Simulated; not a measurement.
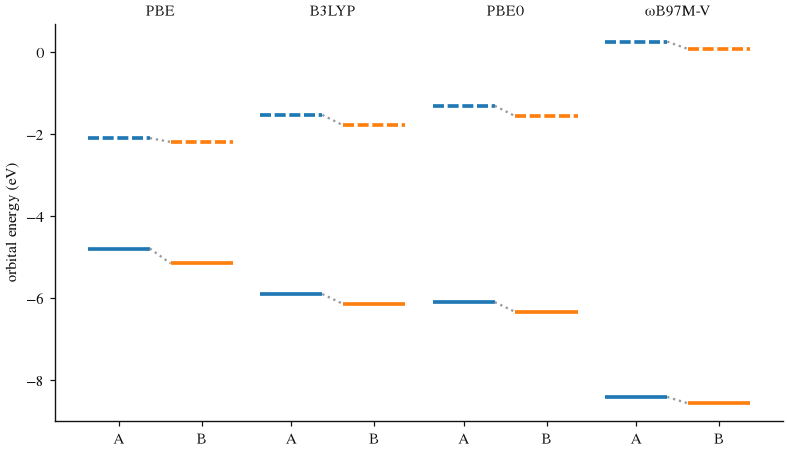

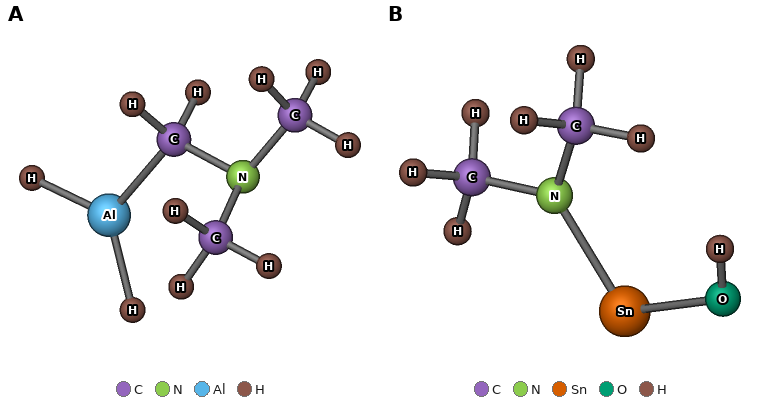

One change: A, C₃H₁₀AlN (SMILES CN(C)[CH2][AlH2]), becomes B, C₂H₇NOSn (SMILES C[N](C)[Sn][OH]). CH₄Al (bound through C) on N is replaced by SnHO (bound through Sn). HOMO (solid) and LUMO (dashed) computed in def2-TZVPP at PBE0-D4/def2-TZVP geometries, both minima by their frequencies, gas phase. Empty levels above zero depend strongly on the basis.

What does the change do to HOMO and LUMO?

PBE: the HOMO falls by 0.36 eV, the LUMO falls by 0.09 eV, and the separation goes from 2.69 to 2.96 eV. B3LYP: the HOMO falls by 0.24 eV, the LUMO falls by 0.25 eV, and the separation goes from 4.37 to 4.36 eV. PBE0: the HOMO falls by 0.24 eV, the LUMO falls by 0.25 eV, and the separation goes from 4.79 to 4.77 eV. ωB97M-V: the HOMO falls by 0.16 eV, the LUMO falls by 0.18 eV, and the separation goes from 8.66 to 8.64 eV.

Do the functionals agree on the effect?

They agree on the direction for both levels; the HOMO shift lies between −0.36 and −0.16 eV and the LUMO shift between −0.25 and −0.09 eV, while the separations themselves differ by up to 6.0 eV between functionals.

Caveats: core potentials past krypton; spin-orbit coupling is left out, and with Sn it can shift these values; one conformer of each flexible molecule.
